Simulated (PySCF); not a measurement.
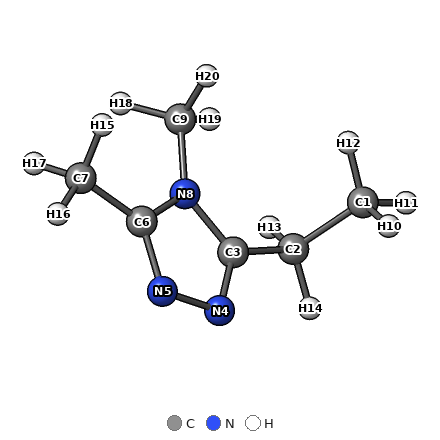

C₆H₁₁N₃, SMILES CCc1nnc(C)n1C. Vertical core-electron binding energies by ΔSCF (SCAN, pcX-2 on the ionised atom, pcseg-1 elsewhere, spin-free X2C; PySCF, at a PBE0-D3(BJ)/def2-SVP geometry (no frequency check)), gas phase, against the vacuum level. One atom of each kind was ionised; within a panel, areas follow the number of like atoms, Gaussians of 0.8 eV full width. Only the regions named are shown. Lines closer than the width merge in the curve.

Q: Predict the C 1s photoelectron lines.

A:
```csv
level,atoms,binding energy (eV)
C 1s,C9,292.6
C 1s,C6,291.7
C 1s,C3,291.6
C 1s,C7,291.3
C 1s,C2,291.1
C 1s,C1,290.8
```

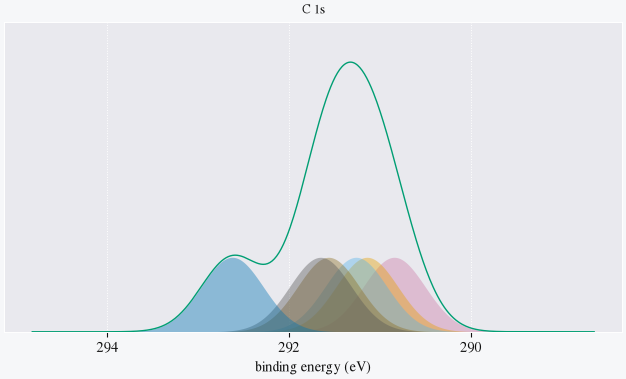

Caveats: one conformer of a flexible molecule.

Run time: the PySCF run behind this (20 atoms in its input) needed 3.4 min of wall time on one thread of Arm Neoverse V1, with a peak memory of 0.58 GiB. The host was shared, so the time is rough.
